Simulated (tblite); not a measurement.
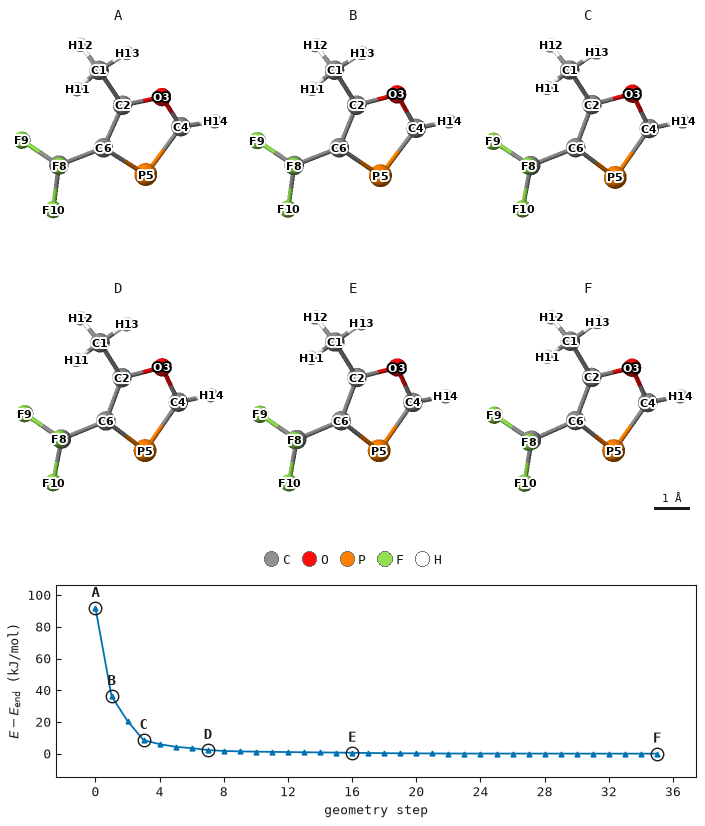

Frames of a relaxation of C$_{5}$H$_{4}$F$_{3}$OP, marked on the history of the run. A ball-and-stick model, seen at a tilt.

Theory: GFN2-xTB geometry optimisation, gas phase (tblite). 

What happens along the run?

Answer. The largest move after the best rigid fit is that of an H atom, 0.17 Å. Largest moves by element: H 0.17 Å, F 0.14 Å, C 0.13 Å, P 0.11 Å, O 0.08 Å. Near-neighbour distances that change, for instance: C–O 1.256 → 1.340 Å, C–F 1.379 → 1.339 Å, C–H 1.113 → 1.076 Å, C–O 1.293 → 1.330 Å. Bond angles that change, for instance: C–C–P 102.2° → 112.1°, O–C–P 107.2° → 116.3°, O–C–H 123.8° → 114.9°. Over 35 geometry steps the energy falls by 91.8 kJ/mol. From step 0 to 1: the O atom moves most (0.09 Å), energy −55.6 kJ/mol. From step 1 to 3: a C atom moves most (0.06 Å), energy −27.7 kJ/mol. From step 3 to 7: an H atom moves most (0.06 Å), energy −6.24 kJ/mol. From step 7 to 16: an H atom moves most (0.07 Å), energy −1.73 kJ/mol. From step 16 to 35: an F atom moves most (0.06 Å), energy −0.56 kJ/mol.
